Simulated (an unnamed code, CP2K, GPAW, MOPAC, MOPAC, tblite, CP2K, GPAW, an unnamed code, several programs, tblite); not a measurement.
# What cheap methods get right for CaO

Aim: run CaO through methods of unlike cost and see what each gets.

Program: MOPAC, tblite, CP2K, GPAW, the unnamed code (versions at each run). Level of theory: no spin polarisation, static lattice; gaps from single points on the cell relaxed beforehand with r²SCAN. These are calculated values, not measurements.

### 1 The starting structure

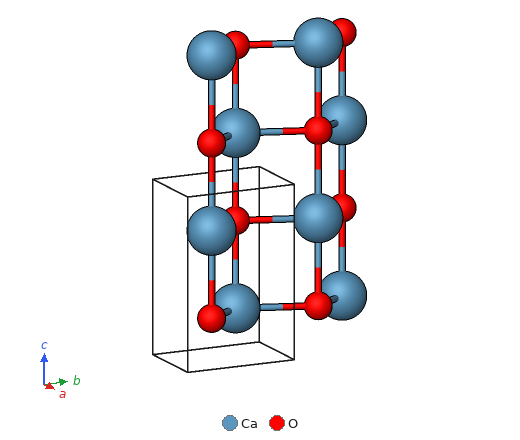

Start, viewed slightly off an axis; calcium blue, oxygen red. 1×2×2 cells are drawn.

Coordinates:

```xyz
4
Lattice="3.9810 0.0000 0.0000 -1.9905 3.4477 0.0000 0.0000 0.0000 4.7701" Properties=species:S:1:pos:R:3 pbc="T T T"
Ca    0.0000    2.2984    1.1925
Ca    1.9905    1.1492    3.5776
O     1.9905    1.1492    1.1925
O     0.0000    2.2984    3.5776
```

The structure type (flat hexagonal layers, h-BN or h-MgO type) is imposed and need not be the compound's stable one.

### 2 PM6 (semi-empirical, MOPAC 23.2.5)

The gap of PM6 and PM7 is a difference of Hartree-Fock-like orbital energies, with no screening; it often comes out too large, and it hangs on the parameters.

Contents of run.mop:

```
PM6 1SCF GRADIENTS AUX(PRECISION=6) THREADS=1
crystal as a cluster of 3x3x2 conventional cells

Ca -0.000000 1 2.298447 1 1.192529 1
Ca 1.990513 1 1.149223 1 3.577586 1
O 1.990513 1 1.149223 1 1.192529 1
O -0.000000 1 2.298447 1 3.577586 1
Ca -0.000000 1 2.298447 1 5.962644 1
Ca 1.990513 1 1.149223 1 8.347702 1
O 1.990513 1 1.149223 1 5.962644 1
O -0.000000 1 2.298447 1 8.347702 1
Ca -1.990513 1 5.746117 1 1.192529 1
Ca -0.000000 1 4.596894 1 3.577586 1
O -0.000000 1 4.596894 1 1.192529 1
O -1.990513 1 5.746117 1 3.577586 1
Ca -1.990513 1 5.746117 1 5.962644 1
Ca -0.000000 1 4.596894 1 8.347702 1
O -0.000000 1 4.596894 1 5.962644 1
O -1.990513 1 5.746117 1 8.347702 1
Ca -3.981027 1 9.193788 1 1.192529 1
Ca -1.990513 1 8.044564 1 3.577586 1
O -1.990513 1 8.044564 1 1.192529 1
O -3.981027 1 9.193788 1 3.577586 1
Ca -3.981027 1 9.193788 1 5.962644 1
Ca -1.990513 1 8.044564 1 8.347702 1
O -1.990513 1 8.044564 1 5.962644 1
O -3.981027 1 9.193788 1 8.347702 1
Ca 3.981027 1 2.298447 1 1.192529 1
Ca 5.971540 1 1.149223 1 3.577586 1
O 5.971540 1 1.149223 1 1.192529 1
O 3.981027 1 2.298447 1 3.577586 1
Ca 3.981027 1 2.298447 1 5.962644 1
Ca 5.971540 1 1.149223 1 8.347702 1
O 5.971540 1 1.149223 1 5.962644 1
O 3.981027 1 2.298447 1 8.347702 1
Ca 1.990513 1 5.746117 1 1.192529 1
Ca 3.981027 1 4.596894 1 3.577586 1
O 3.981027 1 4.596894 1 1.192529 1
O 1.990513 1 5.746117 1 3.577586 1
Ca 1.990513 1 5.746117 1 5.962644 1
Ca 3.981027 1 4.596894 1 8.347702 1
O 3.981027 1 4.596894 1 5.962644 1
O 1.990513 1 5.746117 1 8.347702 1
Ca 0.000000 1 9.193788 1 1.192529 1
Ca 1.990513 1 8.044564 1 3.577586 1
O 1.990513 1 8.044564 1 1.192529 1
O 0.000000 1 9.193788 1 3.577586 1
Ca 0.000000 1 9.193788 1 5.962644 1
Ca 1.990513 1 8.044564 1 8.347702 1
O 1.990513 1 8.044564 1 5.962644 1
O 0.000000 1 9.193788 1 8.347702 1
Ca 7.962054 1 2.298447 1 1.192529 1
Ca 9.952567 1 1.149223 1 3.577586 1
O 9.952567 1 1.149223 1 1.192529 1
O 7.962054 1 2.298447 1 3.577586 1
Ca 7.962054 1 2.298447 1 5.962644 1
Ca 9.952567 1 1.149223 1 8.347702 1
O 9.952567 1 1.149223 1 5.962644 1
O 7.962054 1 2.298447 1 8.347702 1
Ca 5.971540 1 5.746117 1 1.192529 1
Ca 7.962054 1 4.596894 1 3.577586 1
O 7.962054 1 4.596894 1 1.192529 1
O 5.971540 1 5.746117 1 3.577586 1
Ca 5.971540 1 5.746117 1 5.962644 1
Ca 7.962054 1 4.596894 1 8.347702 1
O 7.962054 1 4.596894 1 5.962644 1
O 5.971540 1 5.746117 1 8.347702 1
Ca 3.981027 1 9.193788 1 1.192529 1
Ca 5.971540 1 8.044564 1 3.577586 1
O 5.971540 1 8.044564 1 1.192529 1
O 3.981027 1 9.193788 1 3.577586 1
Ca 3.981027 1 9.193788 1 5.962644 1
Ca 5.971540 1 8.044564 1 8.347702 1
O 5.971540 1 8.044564 1 5.962644 1
O 3.981027 1 9.193788 1 8.347702 1
Tv 11.943081 1 0.000000 1 0.000000 1
Tv -5.971540 1 10.343011 1 0.000000 1
Tv 0.000000 1 0.000000 1 9.540230 1
```

Run with:

```console
mopac run.mop
```

The log of the run, cut to the lines that bear on the results:

```text
[...]
           Empirical Formula: O36 Ca36  =    72 atoms
[...]
     SCF FIELD WAS ACHIEVED
[...]
                                                       MOPAC v23.2.5 Linux
          FINAL HEAT OF FORMATION =      -4409.49310 KCAL/MOL =  -18449.31914 KJ/MOL
          H.o.F. per unit cell    =       -122.48592 KCAL, for 36 unit cells, unit cell = O1 Ca1
          GRADIENT NORM           =        586.10512          =       69.07315 PER ATOM
          IONIZATION POTENTIAL    =          2.188465 EV
          HOMO LUMO ENERGIES (EV) =         -2.188  4.701
          NO. OF FILLED LEVELS    =        144
          MOLECULAR WEIGHT        =       2018.8584         POINT GROUP:  C2h
          VOLUME OF UNIT CELL     =       1178.480 CUBIC ANGSTROMS
          DENSITY                 =          2.845 GRAMS/CC
                              A   =         11.943 ANGSTROMS
                              B   =         11.943 ANGSTROMS
                              C   =          9.540 ANGSTROMS
[...]
                             CARTESIAN COORDINATES
   1   Ca       -0.000000000     2.298447000     1.192529000
   2   Ca        1.990513000     1.149223000     3.577586000
   3    O        1.990513000     1.149223000     1.192529000
   4    O       -0.000000000     2.298447000     3.577586000
   5   Ca       -0.000000000     2.298447000     5.962644000
   6   Ca        1.990513000     1.149223000     8.347702000
   7    O        1.990513000     1.149223000     5.962644000
   8    O       -0.000000000     2.298447000     8.347702000
   9   Ca       -1.990513000     5.746117000     1.192529000
  10   Ca       -0.000000000     4.596894000     3.577586000
  11    O       -0.000000000     4.596894000     1.192529000
  12    O       -1.990513000     5.746117000     3.577586000
  13   Ca       -1.990513000     5.746117000     5.962644000
[...]
              NET ATOMIC CHARGES AND DIPOLE CONTRIBUTIONS
  ATOM NO.   TYPE          CHARGE      No. of ELECS.   s-Pop       p-Pop
    1         Ca           1.141985        0.8580     0.38420     0.47382
    2         Ca           1.141945        0.8581     0.38419     0.47386
    3          O          -1.141205        7.1412     1.88573     5.25548
    4          O          -1.142689        7.1427     1.88539     5.25730
    5         Ca           1.141934        0.8581     0.38421     0.47386
    6         Ca           1.142008        0.8580     0.38418     0.47381
    7          O          -1.142738        7.1427     1.88537     5.25737
    8          O          -1.141244        7.1412     1.88572     5.25553
    9         Ca           1.141996        0.8580     0.38419     0.47382
   10         Ca           1.141926        0.8581     0.38421     0.47386
   11          O          -1.141191        7.1412     1.88574     5.25545
   12          O          -1.142657        7.1427     1.88541     5.25725
[...]
 * JOB ENDED NORMALLY *
[...]
```

Gap 6.89 eV. The 72 atoms of the cluster fold only a few k-points onto the zone centre, so gap and energy may not be converged in the cluster's size.

### 3 GFN1-xTB (tight binding, tblite 0.8.0)

Contents of run.py:

```python
import json
from ase import Atoms
from ase.build import make_supercell
from ase.units import Bohr, GPa, Hartree
from tblite.interface import Calculator

atoms = Atoms(['Ca', 'Ca', 'O', 'O'],
              cell=[[3.98102687, 0.0, 0.0], [-1.99051343, 3.4476704, 0.0], [0.0, 0.0, 4.77011519]],
              scaled_positions=[[0.333333333, 0.666666667, 0.25], [0.666666667, 0.333333333, 0.75], [0.666666667, 0.333333333, 0.25], [0.333333333, 0.666666667, 0.75]],
              pbc=True)
cluster = make_supercell(atoms, [[3, 0, 0], [0, 3, 0], [0, 0, 2]])
calc = Calculator('GFN1-xTB', cluster.numbers, cluster.positions / Bohr, lattice=cluster.cell[:] / Bohr, periodic=cluster.pbc)
calc.set('temperature', 0.02 / Hartree)
calc.set('max-iter', 150)
res = calc.singlepoint()
levels = res.get('orbital-energies') * Hartree
nv = round(res.get('orbital-occupations').sum() / 2)
cells = len(cluster) // len(atoms)
out = {'energy_per_cell': res.get('energy') * Hartree / cells, 'homo': levels[nv - 1], 'lumo': levels[nv],
       'stress': (-res.get('virial') * Hartree / cluster.get_volume() / GPa).tolist(), 'charges': res.get('charges')[:len(atoms)].tolist(), 'electrons': 2 * nv / cells}
json.dump(out, open('results.json', 'w'))
for key, value in out.items():
    print(key, value)
```

Run with:

```console
python run.py
```

The log of the run:

```text
------------------------------------------------------------
  cycle        total energy    energy error   density error
------------------------------------------------------------
      1     -100.5303310560  -1.0044328E+02   1.2098184E+00
      2      915.9220469451   1.0164524E+03   3.8684084E+00
      3     -172.1518261783  -1.0880739E+03   6.3488672E-01
      4     -184.9553944027  -1.2803568E+01   3.5316612E-01
      5     -191.2872072597  -6.3318129E+00   8.7905520E-02
      6     -191.0380032394   2.4920402E-01   5.4056093E-02
      7     -191.1856108706  -1.4760763E-01   3.5985195E-02
      8     -191.2503778094  -6.4766939E-02   3.4100472E-02
      9     -191.3168957482  -6.6517939E-02   1.0908939E-02
     10     -191.3189949210  -2.0991728E-03   4.1282244E-04
     11     -191.3189968152  -1.8941556E-06   2.0886140E-04
     12     -191.3189991976  -2.3824142E-06   3.3161193E-05
     13     -191.3189992497  -5.2160857E-08   3.0216172E-05
     14     -191.3189992159   3.3801513E-08   2.7226578E-05
     15     -191.3189992593  -4.3337621E-08   1.3415834E-05
------------------------------------------------------------

energy_per_cell -289.2252857022129
homo -20.31349506790795
lumo -20.246956890758444
stress [[-9.260278927947448, -0.0019721877481224254, 1.0221143773876753e-05], [-0.001972187748122058, -9.262556125173207, -5.901178380495667e-06], [1.0221143773831073e-05, -5.901178380507141e-06, -10.007348935528752]]
charges [0.2328896909646605, 0.23280614629800978, -0.23284862879856272, -0.23282971855378776]
electrons 16.0
```

Gap 0.07 eV; pressure -9.5 GPa. The 72 atoms of the cluster fold only a few k-points onto the zone centre, so gap and energy may not be converged in the cluster's size.

Further single points at scaled volumes (the reference cell, shape and fractional coordinates held; logs not shown):

```
volume (Å³/atom)  energy (meV/atom, from the lowest)
           14.40                                 0.0
           15.39                                30.7
           16.37                                81.8
           17.35                               145.7
           18.33                               217.2
```

The lowest point lies at the end of the range, so no fit is made.

### 4 PBE/DZVP (small basis, CP2K 2026.2)

A small atomic basis brings errors of its own in gap and pressure, and the grid adds noise to the pressure.

Contents of run.inp:

```
&GLOBAL
 PROJECT run
 RUN_TYPE ENERGY_FORCE
 PRINT_LEVEL LOW
&END GLOBAL
&FORCE_EVAL
 METHOD QS
 STRESS_TENSOR ANALYTICAL
 &DFT
  BASIS_SET_FILE_NAME BASIS_MOLOPT
  POTENTIAL_FILE_NAME GTH_POTENTIALS
  &QS
   EXTRAPOLATION USE_GUESS
  &END QS
  &MGRID
   CUTOFF 500
   REL_CUTOFF 50
  &END MGRID
  &XC
   &XC_FUNCTIONAL PBE
   &END XC_FUNCTIONAL
  &END XC
  &KPOINTS
   SCHEME MONKHORST-PACK 5 5 5
   SYMMETRY F
   FULL_GRID F
  &END KPOINTS
  &SCF
   ADDED_MOS 10
   EPS_SCF 1e-6
   MAX_SCF 80
   &DIAGONALIZATION
   &END DIAGONALIZATION
   &MIXING
    METHOD BROYDEN_MIXING
    ALPHA 0.3
   &END MIXING
   &SMEAR
    METHOD FERMI_DIRAC
    ELECTRONIC_TEMPERATURE [K] 232
   &END SMEAR
   &PRINT
    &ITERATION_INFO
    &END ITERATION_INFO
   &END PRINT
  &END SCF
  &PRINT
   &BAND_STRUCTURE
    FILE_NAME bands.bs
    ADDED_MOS 6
    &KPOINT_SET
     UNITS B_VECTOR
     SPECIAL_POINT 0.00000000 0.00000000 0.00000000
     NPOINTS 0
    &END KPOINT_SET
    &KPOINT_SET
     UNITS B_VECTOR
     SPECIAL_POINT 0.50000000 0.00000000 0.00000000
     NPOINTS 0
    &END KPOINT_SET
    &KPOINT_SET
     UNITS B_VECTOR
     SPECIAL_POINT 0.33333333 0.33333333 0.00000000
     NPOINTS 0
    &END KPOINT_SET
    &KPOINT_SET
     UNITS B_VECTOR
     SPECIAL_POINT 0.00000000 0.00000000 0.50000000
     NPOINTS 0
    &END KPOINT_SET
    &KPOINT_SET
     UNITS B_VECTOR
     SPECIAL_POINT 0.50000000 0.00000000 0.50000000
     NPOINTS 0
    &END KPOINT_SET
    &KPOINT_SET
     UNITS B_VECTOR
     SPECIAL_POINT 0.33333333 0.33333333 0.50000000
     NPOINTS 0
    &END KPOINT_SET
    &KPOINT_SET
     UNITS B_VECTOR
     SPECIAL_POINT 0.25000000 0.00000000 0.00000000
     NPOINTS 0
    &END KPOINT_SET
    &KPOINT_SET
     UNITS B_VECTOR
     SPECIAL_POINT 0.00000000 0.25000000 0.00000000
     NPOINTS 0
    &END KPOINT_SET
    &KPOINT_SET
     UNITS B_VECTOR
     SPECIAL_POINT 0.00000000 0.00000000 0.25000000
     NPOINTS 0
    &END KPOINT_SET
    &KPOINT_SET
     UNITS B_VECTOR
     SPECIAL_POINT 0.25000000 0.25000000 0.00000000
     NPOINTS 0
    &END KPOINT_SET
    &KPOINT_SET
     UNITS B_VECTOR
     SPECIAL_POINT 0.25000000 0.00000000 0.25000000
     NPOINTS 0
    &END KPOINT_SET
    &KPOINT_SET
     UNITS B_VECTOR
     SPECIAL_POINT 0.00000000 0.25000000 0.25000000
     NPOINTS 0
    &END KPOINT_SET
    &KPOINT_SET
     UNITS B_VECTOR
     SPECIAL_POINT 0.25000000 0.25000000 0.25000000
     NPOINTS 0
    &END KPOINT_SET
   &END BAND_STRUCTURE
  &END PRINT
 &END DFT
 &SUBSYS
  &CELL
   A 3.98102687 0.00000000 0.00000000
   B -1.99051343 3.44767040 0.00000000
   C 0.00000000 0.00000000 4.77011519
  &END CELL
  &COORD
   SCALED
   Ca 0.33333333 0.66666667 0.25000000
   Ca 0.66666667 0.33333333 0.75000000
   O 0.66666667 0.33333333 0.25000000
   O 0.33333333 0.66666667 0.75000000
  &END COORD
  &KIND Ca
   BASIS_SET DZVP-MOLOPT-SR-GTH
   POTENTIAL GTH-PBE
  &END KIND
  &KIND O
   BASIS_SET DZVP-MOLOPT-SR-GTH
   POTENTIAL GTH-PBE
  &END KIND
 &END SUBSYS
 &PRINT
  &STRESS_TENSOR
  &END STRESS_TENSOR
  &FORCES
  &END FORCES
 &END PRINT
&END FORCE_EVAL
```

Run with:

```console
cp2k.psmp -i run.inp
```

The log of the run, cut to the lines that bear on the results:

```text
[...]
 CP2K| version string:                                       CP2K version 2026.2
[...]
                             - Atoms:                                          4
[...]
                             - Spherical basis functions:                     54
[...]
 Number of electrons:                                                         32
[...]
     1 NoMix/Diag. 0.30E+00     1.96960379      -106.1573280848 -1.06E+02
[...]
    11 Broy./Diag. 0.30E+00     0.00000067      -105.7881829230  5.71E-05
  *** SCF run converged in    11 steps ***
[...]
  Overlap energy of the core charge distribution:               0.00000000000000
  Self energy of the core charge distribution:               -227.71640993947375
  Core Hamiltonian energy:                                     57.93075601069005
  Hartree energy:                                              81.55171654350360
  Exchange-correlation energy:                                -17.55424553774843
  Electronic entropic energy:                                  -0.00000000000000
  Fermi energy:                                                 0.25795641920387
  Total energy:                                              -105.78818292302851
  Total energy (extrapolated to T->0):                       -105.78818292302851
[...]
 ENERGY| Total FORCE_EVAL ( QS ) energy [hartree]           -105.788182634662405
 FORCES| Atomic forces [hartree/bohr]
 FORCES|   Atom     x               y               z               |f|
 FORCES|      1 -1.07337096E-07  3.75779666E-08 -2.13512535E-11   1.13724914E-07
 FORCES|      2  1.07337142E-07 -4.77642974E-08  2.14977346E-11   1.17484853E-07
 FORCES|      3  2.09022889E-07 -1.03654423E-07 -5.28254190E-11   2.33312687E-07
 FORCES|      4 -2.09023043E-07  1.13893135E-07  5.28472799E-11   2.38038403E-07
 FORCES| Sum    -1.07771735E-13  5.23809768E-11  1.68342020E-13
 FORCES| Total atomic force                                       5.23813581E-11
[...]
```

Gap 3.28 eV; pressure 3.5 GPa.

Further single points at scaled volumes (the reference cell, shape and fractional coordinates held; logs not shown):

```
volume (Å³/atom)  energy (meV/atom, from the lowest)
           14.40                               136.3
           15.39                                45.8
           16.37                                 4.6
           17.35                                 0.0
           18.33                                21.8
```

A third-order Birch-Murnaghan fit gives V₀ = 17.00 Å³ an atom and B₀ = 83 GPa, with shape and fractional coordinates held.

### 5 PBE/single-zeta (small basis, GPAW 26.7.0)

Contents of run.py:

```python
import json
from ase import Atoms
from gpaw import GPAW, PW, FermiDirac

atoms = Atoms(['Ca', 'Ca', 'O', 'O'],
              cell=[[3.98102687, 0.0, 0.0], [-1.99051343, 3.4476704, 0.0], [0.0, 0.0, 4.77011519]],
              scaled_positions=[[0.333333333, 0.666666667, 0.25], [0.666666667, 0.333333333, 0.75], [0.666666667, 0.333333333, 0.25], [0.333333333, 0.666666667, 0.75]],
              pbc=True)
calc = GPAW(mode='lcao', basis='sz(dzp)', h=0.2, xc='PBE', kpts={'size': (6, 6, 4), 'gamma': True},
            occupations=FermiDirac(0.02), maxiter=100, legacy_gpaw=True, txt='gpaw.txt')
atoms.calc = calc
res = {'energy': atoms.get_potential_energy(force_consistent=True)}
res['electrons'] = calc.get_number_of_electrons()
res['k'] = calc.get_ibz_k_points().tolist()
res['levels'] = [calc.get_eigenvalues(kpt=i).tolist() for i in range(len(res['k']))]
points = [[0.0, 0.0, 0.0], [0.5, 0.0, 0.0], [0.333333, 0.333333, 0.0], [0.0, 0.0, 0.5], [0.5, 0.0, 0.5], [0.333333, 0.333333, 0.5]]
bands = calc.fixed_density(kpts=points, symmetry='off', txt='bands.txt')
res['points'] = [bands.get_eigenvalues(kpt=i).tolist() for i in range(len(points))]
json.dump(res, open('results.json', 'w'))
print('free energy (eV):', round(res['energy'], 5))
```

Run with:

```console
python run.py
```

The log of the run, cut to the lines that bear on the results:

```text
[...]
    cutoffs:
[...]
  Total Charge: 0.000000
[...]
Number of atoms: 4
[...]
Number of bands in calculation: 18
Number of valence electrons: 32
[...]
iter:   1   -25.601678        c
[...]
iter:   9   -23.213399c       c -4.69c
Converged after 9 iterations.
Dipole moment: (0.146096, 0.253162, 0.268544) |e|*Ang
Energy contributions relative to reference atoms: (reference = -41103.443067)
Kinetic:        +38.636074
Potential:      -31.789642
External:        +0.000000
XC:             -31.213066
Entropy (-ST):   -0.000000
Local:           +1.153235
SIC:             +0.000000
--------------------------
Free energy:    -23.213399
Extrapolated:   -23.213399
[...]
 Kpt  Band  Eigenvalues  Occupancy
  0    14      2.56785    2.00000
  0    15      3.74602    2.00000
  0    16      7.13914    0.00000
  0    17      9.81199    0.00000
  1    14      2.48364    2.00000
  1    15      2.93043    2.00000
  1    16      7.76077    0.00000
  1    17     10.39109    0.00000
Fermi level: 5.20554
Gap: 3.393 eV
Transition (v -> c):
  (s=0, k=0, n=15, [0.00, 0.00, 0.00]) -> (s=0, k=0, n=16, [0.00, 0.00, 0.00])
No difference between direct/indirect transitions
free energy (eV): -23.2134
```

Wall time 1.8 min (1 thread of Arm Neoverse V2, shared host); peak memory 0.18 GiB.

Gap 3.39 eV.

[end of part 1 of 2]
